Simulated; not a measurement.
# BF2H: molecular dynamics

The plan is to follow the molecule's vibrations and see whether its bonds hold. The start is relaxed first. Runs: 100 steps of 0.5 fs at constant energy, with velocities drawn for 1000 K; 100 steps of 0.5 fs under a Langevin thermostat at 500 K; 100 steps of 0.5 fs under a Langevin thermostat at 300 K. SMILES of the start: FBF.

Program: an electronic-structure code. Level of theory: RKS PBE0-D4/def2-SVP. These are calculated values, not measurements.

### 1 The system as given

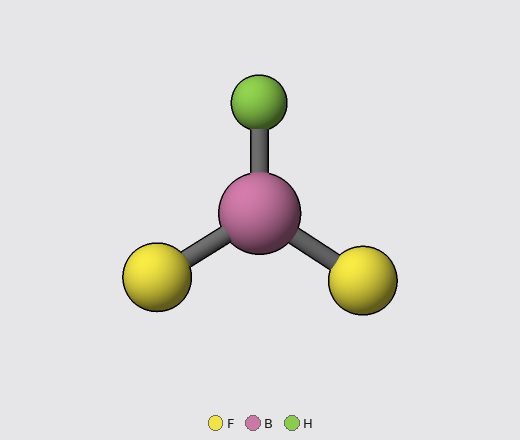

Start, viewed from a chosen angle; fluorine yellow, boron pink, hydrogen green.

Coordinates:

```xyz
4

F     1.1347    0.4599   -0.3646
B    -0.0026   -0.0429    0.0341
F    -1.0756    0.5306   -0.4405
H    -0.0564   -0.9476    0.7710
```

### 2 Relaxing the start

input.yaml

```yaml
crystal:
  periodic: [false, false, false]
  atoms:
    - { symbol: F, position_ang: [1.13469, 0.4599, -0.36463] }
    - { symbol: B, position_ang: [-0.00261, -0.04291, 0.03414] }
    - { symbol: F, position_ang: [-1.07565, 0.53061, -0.44049] }
    - { symbol: H, position_ang: [-0.05642, -0.94759, 0.77098] }
basis:
  gaussian: { orbitals: def2-SVP }
hamiltonian:
  xc: pbe0
  dispersion: d4
relax:
  f_tol: 0.02
  max_steps: 40
scf:
  lower_state_search: "off"
output:
  orbitals: {}
```

The run is started by

```sh
> dft run input.yaml --threads 1 --pin off --max-ram 2048MiB --backend cpu --events-out ev --progress --plain --runs-dir out
```

Log, shortened:

```text
Warning: RAYON_NUM_THREADS=1 ignored (pool sized by the plan → 1); use --threads N
[...]
Functional definition: PBE0
[...]
497 factors; integrals over basis functions are off by at most 3.3e-4 eV
[...]
mean field -6118.35847463 eV, -224.8455267704 hartree, gradient 3.1e-6 eV, S^2 0.000000; 0 other end points of the search recorded, 0 dependent functions left out
[...]
reference -6118.35849214 eV, -224.8455274140 hartree; 12, 12 occupied and 35, 35 virtual orbitals, 497 factors
relax step   1: F+E_penalty+E_count = -6118.38224434 eV  Δ(F+E_penalty+E_count) = +0.000e0 eV  max|allowed force component| = 7.020e-1 eV/Å  Δτ_max = 0.0000 Å  (12 SCF iters, accepted)
[...]
relax step   3: F+E_penalty+E_count = -6118.40601752 eV  Δ(F+E_penalty+E_count) = -3.688e-3 eV  max|allowed force component| = 1.021e-1 eV/Å  Δτ_max = 0.0116 Å  (18 SCF iters, accepted)
[...]
relax step   4: F+E_penalty+E_count = -6118.40628929 eV  Δ(F+E_penalty+E_count) = -2.718e-4 eV  max|allowed force component| = 1.078e-2 eV/Å  Δτ_max = 0.0024 Å  (11 SCF iters, accepted)
Total energy: -6118.40630680 eV, -224.8472845700 hartree
Atom 0 at     1.153504     0.459608    -0.363501 Å, force    -0.010782    -0.003959     0.003021 eV/Å
Atom 1 at    -0.001741    -0.029215     0.023689 Å, force     0.000646     0.010136    -0.007902 eV/Å
Atom 2 at    -1.094370     0.531294    -0.440468 Å, force     0.010229    -0.004609     0.003724 eV/Å
Atom 3 at    -0.057383    -0.961677     0.780281 Å, force    -0.000093    -0.001568     0.001157 eV/Å
Dipole moment:    -0.007669    -0.128503     0.104246 e Å
Checks for a lower state left out: stability, starts, cluster_reference, orbital_swaps, neighbouring_geometries, increment
```

It took 7.2 s on 1 thread of Intel Xeon at 2.50GHz (Skylake/Cascade Lake), shared host; peak memory 0.11 GiB.

Step by step:

| step | energy from step 1 (eV) | largest force component (eV/Å) |
| --- | --- | --- |
| 1 | 0.0000 | 0.7020 |
| 2 | -0.0201 | 0.3155 |
| 3 | -0.0238 | 0.1021 |
| 4 | -0.0240 | 0.0108 |

Step 1 is the start.

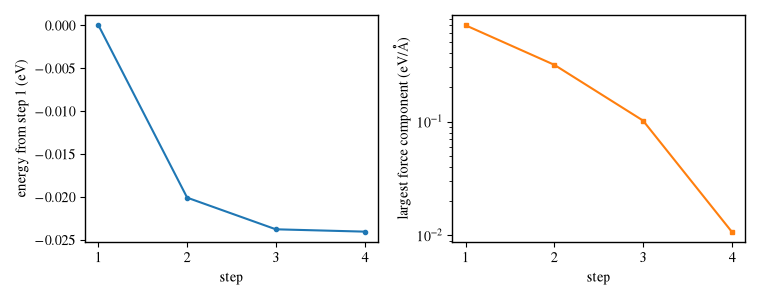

How energy and force went from step to step.

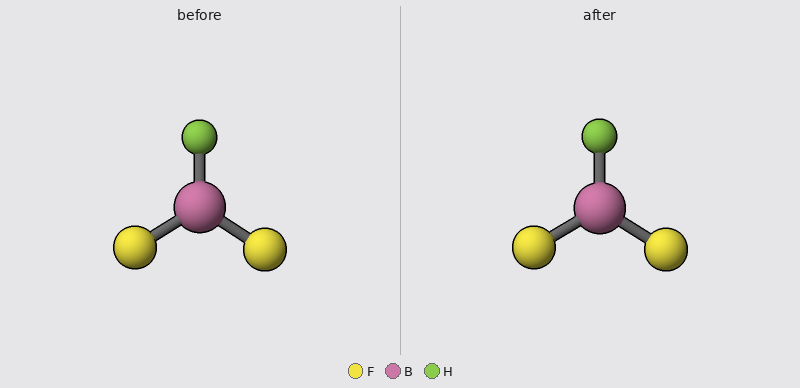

Before and after, at one scale.

After: Bond lengths: F1–B2 1.313 Å, B2–F3 1.313 Å, B2–H4 1.202 Å. Angles: F1–B2–F3 118.0°, F1–B2–H4 121.0°, F3–B2–H4 121.0°.

### 3 Run 1

100 steps of 0.5 fs at constant energy, with velocities drawn for 1000 K, from the relaxed start.

input.yaml

```yaml
crystal:
  periodic: [false, false, false]
  atoms:
    - { symbol: F, position_ang: [1.153504, 0.459608, -0.363501] }
    - { symbol: B, position_ang: [-0.001741, -0.029215, 0.023689] }
    - { symbol: F, position_ang: [-1.09437, 0.531294, -0.440468] }
    - { symbol: H, position_ang: [-0.057383, -0.961677, 0.780281] }
basis:
  gaussian: { orbitals: def2-SVP }
hamiltonian:
  xc: pbe0
  dispersion: d4
md:
  timestep: 0.5
  n_steps: 100
  ensemble: nve
  temperature: 1000.0
  initial_velocities: maxwell_boltzmann
  seed: 517227
scf:
  lower_state_search: "off"
```

The run is started by

```sh
> dft run input.yaml --threads 1 --pin off --max-ram 2048MiB --backend cpu --events-out ev --progress --plain --runs-dir out
```

Log, shortened:

```text
Warning: RAYON_NUM_THREADS=1 ignored (pool sized by the plan → 1); use --threads N
[...]
Functional definition: PBE0
[...]
496 factors; integrals over basis functions are off by at most 3.0e-4 eV
[...]
mean field -6118.38243183 eV, -224.8464071814 hartree, gradient 2.7e-6 eV, S^2 0.000000; 0 other end points of the search recorded, 0 dependent functions left out
[...]
reference -6118.38244934 eV, -224.8464078246 hartree; 12, 12 occupied and 35, 35 virtual orbitals, 496 factors
md step     0: t =     0.00 fs  T =  1000.0 K  F+E_penalty+E_count = -6118.40628613 eV  E_kin = 0.258520 eV  conserved = -6118.14776614 eV  (13 SCF iters)
[...]
md step    12: t =     6.00 fs  T =   210.6 K  F+E_penalty+E_count = -6118.20165788 eV  E_kin = 0.054447 eV  conserved = -6118.14721107 eV  (19 SCF iters, 3 dispersion substeps)
[...]
md step    24: t =    12.00 fs  T =   554.7 K  F+E_penalty+E_count = -6118.29095733 eV  E_kin = 0.143401 eV  conserved = -6118.14755665 eV  (19 SCF iters, 3 dispersion substeps)
[...]
md step    36: t =    18.00 fs  T =   656.9 K  F+E_penalty+E_count = -6118.31723018 eV  E_kin = 0.169828 eV  conserved = -6118.14740258 eV  (18 SCF iters, 3 dispersion substeps)
[...]
md step    48: t =    24.00 fs  T =   356.1 K  F+E_penalty+E_count = -6118.23929975 eV  E_kin = 0.092055 eV  conserved = -6118.14724481 eV  (19 SCF iters, 3 dispersion substeps)
md step    49: t =    24.50 fs  T =   369.7 K  F+E_penalty+E_count = -6118.24288675 eV  E_kin = 0.095576 eV  conserved = -6118.14731113 eV  (19 SCF iters, 3 dispersion substeps)
md step    50: t =    25.00 fs  T =   384.1 K  F+E_penalty+E_count = -6118.24665240 eV  E_kin = 0.099295 eV  conserved = -6118.14735768 eV  (19 SCF iters, 3 dispersion substeps)
```

### 4 The output, continued: dynamics from the start

Output, continued, shortened:

```text
md step    51: t =    25.50 fs  T =   396.4 K  F+E_penalty+E_count = -6118.24986395 eV  E_kin = 0.102487 eV  conserved = -6118.14737693 eV  (19 SCF iters, 3 dispersion substeps)
[...]
md step    63: t =    31.50 fs  T =   528.0 K  F+E_penalty+E_count = -6118.28393956 eV  E_kin = 0.136499 eV  conserved = -6118.14744092 eV  (18 SCF iters, 3 dispersion substeps)
[...]
md step    75: t =    37.50 fs  T =   656.5 K  F+E_penalty+E_count = -6118.31718487 eV  E_kin = 0.169714 eV  conserved = -6118.14747084 eV  (19 SCF iters, 3 dispersion substeps)
[...]
md step    87: t =    43.50 fs  T =   468.3 K  F+E_penalty+E_count = -6118.26852259 eV  E_kin = 0.121056 eV  conserved = -6118.14746634 eV  (19 SCF iters, 3 dispersion substeps)
[...]
md step    99: t =    49.50 fs  T =   334.6 K  F+E_penalty+E_count = -6118.23385717 eV  E_kin = 0.086506 eV  conserved = -6118.14735129 eV  (19 SCF iters, 3 dispersion substeps)
[...]
md step   100: t =    50.00 fs  T =   389.5 K  F+E_penalty+E_count = -6118.24807540 eV  E_kin = 0.100689 eV  conserved = -6118.14738615 eV  (18 SCF iters, 3 dispersion substeps)
Total energy: -6118.24809280 eV, -224.8414703129 hartree
Atom 0 at     1.174141     0.471848    -0.357378 Å, force    -1.219766    -0.879245     0.178331 eV/Å
Atom 1 at     0.009151    -0.086393     0.009772 Å, force    -0.652069     2.383324    -0.317351 eV/Å
Atom 2 at    -1.122583     0.550372    -0.443466 Å, force     1.947161    -1.453913     0.643022 eV/Å
Atom 3 at    -0.031408    -0.938754     0.870623 Å, force    -0.075326    -0.050167    -0.504001 eV/Å
Dipole moment:     0.017533    -0.211003     0.101388 e Å
Checks for a lower state left out: stability, starts, cluster_reference, orbital_swaps, neighbouring_geometries, increment
```

Run time: 2.2 min. Hardware: 1 thread of Intel Xeon at 2.50GHz (Skylake/Cascade Lake), shared host; peak memory 0.094 GiB.

### 5 The trajectory

One step in 6; energies are changes from step 0:

| time (fs) | T (K) | potential energy change (meV/atom) | total energy change (meV/atom) |
| --- | --- | --- | --- |
| 0.0 | 1000 | 0.0 | 0.00 |
| 3.0 | 622 | 24.5 | 0.11 |
| 6.0 | 211 | 51.2 | 0.14 |
| 9.0 | 141 | 55.7 | 0.18 |
| 12.0 | 555 | 28.8 | 0.05 |
| 15.0 | 721 | 18.1 | 0.09 |
| 18.0 | 657 | 22.3 | 0.09 |
| 21.0 | 463 | 34.8 | 0.12 |
| 24.0 | 356 | 41.7 | 0.13 |
| 27.0 | 416 | 37.8 | 0.11 |
| 30.0 | 490 | 33.1 | 0.10 |
| 33.0 | 516 | 31.4 | 0.11 |
| 36.0 | 578 | 27.4 | 0.11 |
| 39.0 | 672 | 21.3 | 0.08 |
| 42.0 | 577 | 27.4 | 0.09 |
| 45.0 | 296 | 45.6 | 0.12 |
| 48.0 | 183 | 53.0 | 0.17 |
| 50.0 | 389 | 39.6 | 0.10 |

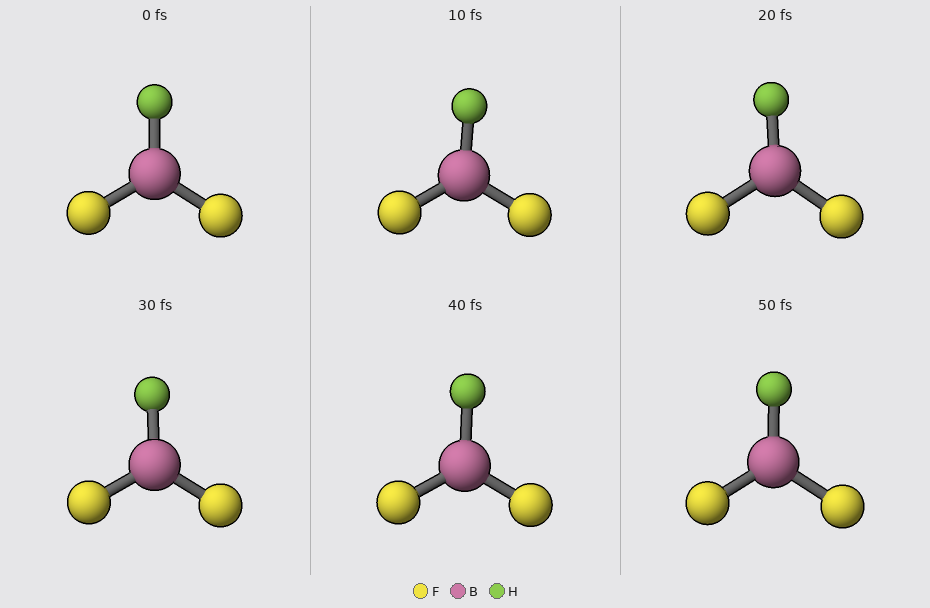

The system at six times, viewed from a chosen angle. Sticks join atoms within a bonding distance in each frame.

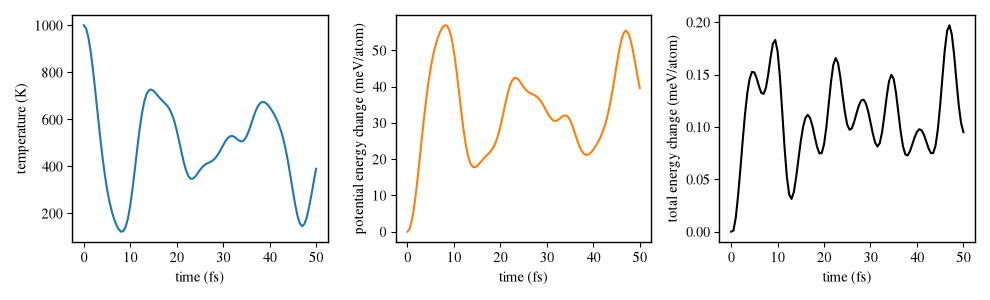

Traces against time; each panel has its own scale.

### 6 Snapshots as a file

Positions (Å) and forces (eV/Å):

```xyz
4
time_fs=6.0 T=211 dE=0.2046
F     1.132    0.458   -0.351    2.318    0.733   -1.132
B     0.009   -0.030   -0.035   -1.098   -1.123    2.866
F    -1.076    0.526   -0.425   -1.527    0.764   -1.255
H    -0.111   -0.815    0.885    0.307   -0.375   -0.479
4
time_fs=12.5 T=623 dE=0.0977
F     1.146    0.466   -0.357    0.161   -0.301   -0.397
B    -0.008   -0.057   -0.015    0.553    0.742    1.360
F    -1.083    0.534   -0.431   -0.770    0.096   -0.705
H    -0.076   -0.838    0.891    0.056   -0.536   -0.258
4
time_fs=19.0 T=620 dE=0.0984
F     1.166    0.470   -0.371   -1.485   -0.827    0.739
B    -0.010   -0.061    0.053    0.562    1.277   -1.298
F    -1.104    0.543   -0.451    1.099   -0.936    0.847
H    -0.020   -1.032    0.794   -0.177    0.486   -0.287
4
time_fs=25.0 T=384 dE=0.1596
F     1.160    0.460   -0.371   -0.662   -0.046    0.766
B     0.005   -0.025    0.079   -0.453    0.294   -2.488
F    -1.107    0.536   -0.455    1.249   -0.526    1.180
H    -0.022   -1.097    0.620   -0.135    0.278    0.543
4
time_fs=31.0 T=520 dE=0.1243
F     1.144    0.449   -0.360    1.405    1.030   -0.236
B     0.006    0.016    0.034   -0.797   -2.284   -0.086
F    -1.089    0.521   -0.441   -0.673    0.863   -0.092
H    -0.064   -1.052    0.608    0.065    0.391    0.414
4
time_fs=37.5 T=656 dE=0.0891
F     1.151    0.456   -0.352    0.735    0.455   -0.537
B    -0.011   -0.010   -0.020    1.030   -1.531    1.799
F    -1.085    0.522   -0.427   -1.902    1.241   -1.168
H    -0.091   -0.915    0.773    0.136   -0.165   -0.093
4
time_fs=44.0 T=416 dE=0.1513
F     1.172    0.471   -0.353   -1.036   -0.839   -0.123
B    -0.001   -0.081   -0.017   -0.039    2.180    0.640
F    -1.112    0.543   -0.434    1.026   -0.886   -0.071
H    -0.070   -0.856    0.902    0.049   -0.455   -0.447
4
time_fs=50.0 T=389 dE=0.1582
F     1.174    0.472   -0.357   -1.220   -0.879    0.178
B     0.009   -0.086    0.010   -0.652    2.383   -0.317
F    -1.123    0.550   -0.444    1.947   -1.454    0.643
H    -0.031   -0.939    0.871   -0.075   -0.050   -0.504
```

Reading of run 1. The temperature starts at 1000 K and averages 462 K in the second half, where it ranges from 145 to 674 K; a mean near half the start is what vibrations about a minimum give, since they share energy equally between motion and strain. The total energy strays from its start by at most 0.20 meV/atom, 0.6 % of the mean kinetic energy, which is good for a step of 0.5 fs. The bonding pattern survives the run.

### 7 Run 2

100 steps of 0.5 fs under a Langevin thermostat at 500 K, starting from the last frame of an earlier run, with new velocities.

input.yaml

```yaml
crystal:
  periodic: [false, false, false]
  atoms:
    - { symbol: F, position_ang: [1.174141, 0.471848, -0.357378] }
    - { symbol: B, position_ang: [0.009151, -0.086393, 0.009772] }
    - { symbol: F, position_ang: [-1.122583, 0.550372, -0.443466] }
    - { symbol: H, position_ang: [-0.031408, -0.938754, 0.870623] }
basis:
  gaussian: { orbitals: def2-SVP }
hamiltonian:
  xc: pbe0
  dispersion: d4
md:
  timestep: 0.5
  n_steps: 100
  ensemble: nvt_langevin
  temperature: 500.0
  initial_velocities: maxwell_boltzmann
  seed: 740615
  friction: 0.05
scf:
  lower_state_search: "off"
```

The run is started by

```sh
> dft run input.yaml --threads 1 --pin off --max-ram 2048MiB --backend cpu --events-out ev --progress --plain --runs-dir out
```

Log, shortened:

```text
Warning: RAYON_NUM_THREADS=1 ignored (pool sized by the plan → 1); use --threads N
[...]
Functional definition: PBE0
[...]
497 factors; integrals over basis functions are off by at most 2.5e-4 eV
[...]
mean field -6118.22421601 eV, -224.8405928572 hartree, gradient 7.9e-6 eV, S^2 0.000000; 0 other end points of the search recorded, 0 dependent functions left out
[...]
reference -6118.22423342 eV, -224.8405934969 hartree; 12, 12 occupied and 35, 35 virtual orbitals, 497 factors
md step     0: t =     0.00 fs  T =   375.0 K  F+E_penalty+E_count = -6118.24807648 eV  E_kin = 0.193890 eV  (11 SCF iters)
[...]
md step    12: t =     6.00 fs  T =   417.7 K  F+E_penalty+E_count = -6118.28881530 eV  E_kin = 0.215964 eV  (18 SCF iters)
[...]
md step    24: t =    12.00 fs  T =   512.9 K  F+E_penalty+E_count = -6118.32082063 eV  E_kin = 0.265169 eV  (19 SCF iters)
[...]
md step    36: t =    18.00 fs  T =   358.5 K  F+E_penalty+E_count = -6118.23942780 eV  E_kin = 0.185359 eV  (19 SCF iters)
[...]
md step    48: t =    24.00 fs  T =   667.2 K  F+E_penalty+E_count = -6118.38724709 eV  E_kin = 0.344951 eV  (18 SCF iters)
md step    49: t =    24.50 fs  T =   586.4 K  F+E_penalty+E_count = -6118.37135018 eV  E_kin = 0.303190 eV  (19 SCF iters)
```

### 8 The log goes on: dynamics from the last frame of an earlier run

The log, continued, shortened:

```text
md step    50: t =    25.00 fs  T =   528.5 K  F+E_penalty+E_count = -6118.35466289 eV  E_kin = 0.273278 eV  (19 SCF iters)
[...]
md step    62: t =    31.00 fs  T =   355.3 K  F+E_penalty+E_count = -6118.31735405 eV  E_kin = 0.183715 eV  (19 SCF iters)
[...]
md step    74: t =    37.00 fs  T =   459.9 K  F+E_penalty+E_count = -6118.37665807 eV  E_kin = 0.237775 eV  (19 SCF iters)
[...]
md step    86: t =    43.00 fs  T =   426.6 K  F+E_penalty+E_count = -6118.28108387 eV  E_kin = 0.220567 eV  (19 SCF iters)
[...]
md step    98: t =    49.00 fs  T =   433.4 K  F+E_penalty+E_count = -6118.29136751 eV  E_kin = 0.224109 eV  (18 SCF iters)
[...]
md step    99: t =    49.50 fs  T =   338.6 K  F+E_penalty+E_count = -6118.26980405 eV  E_kin = 0.175088 eV  (19 SCF iters)
[...]
md step   100: t =    50.00 fs  T =   238.2 K  F+E_penalty+E_count = -6118.25484444 eV  E_kin = 0.123151 eV  (19 SCF iters)
Total energy: -6118.25486198 eV, -224.8417190756 hartree
Atom 0 at     1.130271     0.289904    -0.408746 Å, force     1.845735     0.155684     0.052837 eV/Å
Atom 1 at    -0.022740     0.152777     0.129509 Å, force    -2.336029     0.250284    -2.219949 eV/Å
Atom 2 at    -1.018880     0.577456    -0.679003 Å, force     0.460080    -0.199248     1.141692 eV/Å
Atom 3 at    -0.276196    -0.446529     1.095741 Å, force     0.030214    -0.206721     1.025420 eV/Å
Dipole moment:     0.040167    -0.066523     0.227881 e Å
Checks for a lower state left out: stability, starts, cluster_reference, orbital_swaps, neighbouring_geometries, increment
```

Wall time 2.2 min (1 thread of Intel Xeon at 2.50GHz (Skylake/Cascade Lake), shared host); peak memory 0.093 GiB.

### 9 The trajectory

The trajectory, every 8 steps (energies from step 0):

| time (fs) | T (K) | potential energy change (meV/atom) |
| --- | --- | --- |
| 0.0 | 375 | 0.0 |
| 4.0 | 286 | 4.4 |
| 8.0 | 441 | -18.4 |
| 12.0 | 513 | -18.2 |
| 16.0 | 257 | 5.3 |
| 20.0 | 468 | -10.0 |
| 24.0 | 667 | -34.8 |
| 28.0 | 346 | -20.1 |
| 32.0 | 359 | -18.5 |
| 36.0 | 458 | -34.8 |
| 40.0 | 556 | -16.2 |
| 44.0 | 329 | -9.8 |
| 48.0 | 589 | -23.2 |
| 50.0 | 238 | -1.7 |

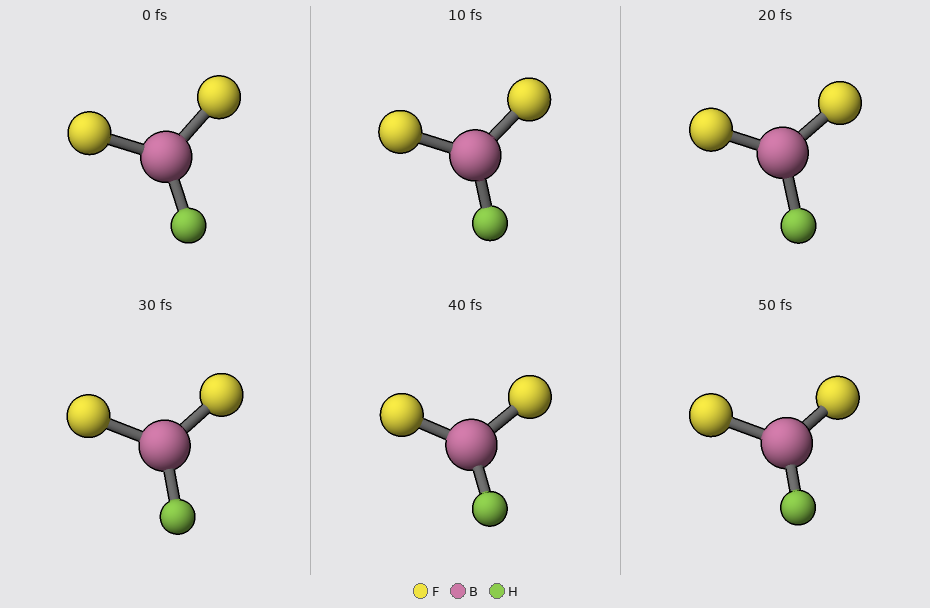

The system at six times, viewed from a chosen angle. Sticks join atoms within a bonding distance in each frame.

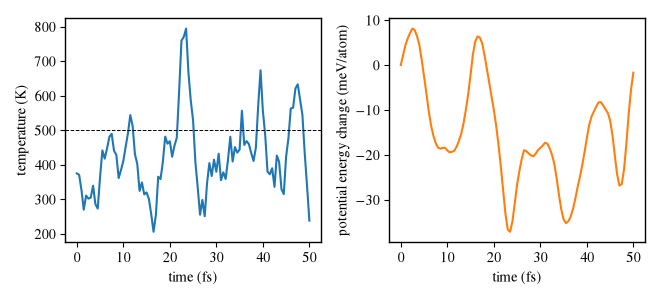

Time series of the run, each on its own scale. The dashed line is the set temperature.

### 10 Snapshots as a file

Positions (Å) and forces (eV/Å):

```xyz
4
time_fs=6.0 T=418 dE=-0.0407
F     1.169    0.454   -0.357   -1.022   -0.552    0.592
B     0.002   -0.072    0.033   -0.738    0.818   -1.290
F    -1.113    0.551   -0.462    1.740   -1.100    1.043
H    -0.067   -1.109    0.704    0.020    0.835   -0.345
4
time_fs=12.5 T=430 dE=-0.0674
F     1.162    0.398   -0.363   -0.017    0.481    0.211
B    -0.028   -0.003    0.018    0.450   -0.977   -0.949
F    -1.091    0.552   -0.482   -0.401    0.747   -0.015
H    -0.133   -1.034    0.587   -0.032   -0.252    0.753
4
time_fs=19.0 T=482 dE=-0.0154
F     1.160    0.384   -0.358    0.342    0.695   -0.168
B    -0.051    0.039   -0.013    1.743   -3.029    1.268
F    -1.073    0.566   -0.529   -1.997    1.571   -1.023
H    -0.153   -0.977    0.686   -0.088    0.763   -0.077
4
time_fs=25.0 T=529 dE=-0.1066
F     1.172    0.394   -0.341   -0.166   -0.073    0.036
B    -0.033    0.020    0.021   -0.886    1.403   -1.328
F    -1.084    0.604   -0.579    1.063   -0.452    0.429
H    -0.238   -0.773    0.838   -0.011   -0.878    0.863
4
time_fs=31.0 T=355 dE=-0.0693
F     1.174    0.374   -0.335   -0.591   -0.244    0.130
B    -0.049    0.051    0.042   -1.260    0.476    0.054
F    -1.091    0.642   -0.600    1.522   -0.868    0.794
H    -0.283   -0.718    1.006    0.328    0.636   -0.979
4
time_fs=37.5 T=434 dE=-0.1194
F     1.155    0.341   -0.358   -0.560   -0.344    0.154
B    -0.089    0.071    0.033    1.429    0.752   -0.146
F    -1.045    0.631   -0.635   -0.730    0.170   -0.502
H    -0.292   -0.546    1.011   -0.139   -0.578    0.494
4
time_fs=44.0 T=329 dE=-0.0394
F     1.132    0.316   -0.390    0.195   -0.145    0.217
B    -0.093    0.127    0.064    2.305   -1.243    1.939
F    -1.012    0.603   -0.658   -2.377    0.824   -1.177
H    -0.243   -0.488    1.145   -0.123    0.565   -0.979
4
time_fs=50.0 T=238 dE=-0.0068
F     1.130    0.290   -0.409    1.846    0.156    0.053
B    -0.023    0.153    0.130   -2.336    0.250   -2.220
F    -1.019    0.578   -0.679    0.460   -0.199    1.142
H    -0.276   -0.447    1.096    0.030   -0.207    1.025
```

Reading of run 2. Against a set 500 K the second half averages 432 K with a spread of 98 K. The bonds all hold.

[end of part 1 of 2]
